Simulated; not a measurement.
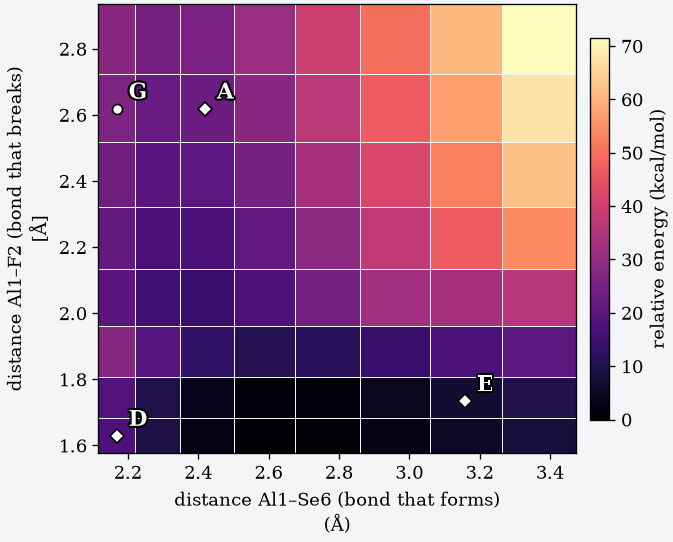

The reacting system AlF₃H₂Se (fragments AlF₃ + H₂Se where the first distance is long, AlF₂HSe + FH where the second is long). Coordinates scanned: (1) distance Al1–Se6 (bond that forms); (2) distance Al1–F2 (bond that breaks). Relaxed at each point: all other coordinates. The grid has 8 × 8 points. Points are written as (first, second). Energies: kcal/mol, counted from the lowest grid point. Energies and slopes of some neighbouring points disagree (a jump in structure or state, or too coarse a mesh). The reference is spin-restricted, so regions where a bond is pulled apart into radicals lie too high. These are results of an electronic-structure code, RKS B3LYP-D4/def2-SVP, not measurements.

The picture shows one coloured cell a grid point, lettered points.

**Rank the lettered points by energy, lowest first.**

E (6.8 kcal/mol), D (17.5 kcal/mol), A (22.8 kcal/mol), G (26.0 kcal/mol).

The run behind this (7 atoms in its input) needed 31 min of wall time on one thread of Arm Neoverse V1. Launch command: `dft run input.yaml --threads 1 --pin off --max-ram 2560MiB --backend cpu --events-out ev --progress --plain --runs-dir out`. The host was shared, and the program was a development build.
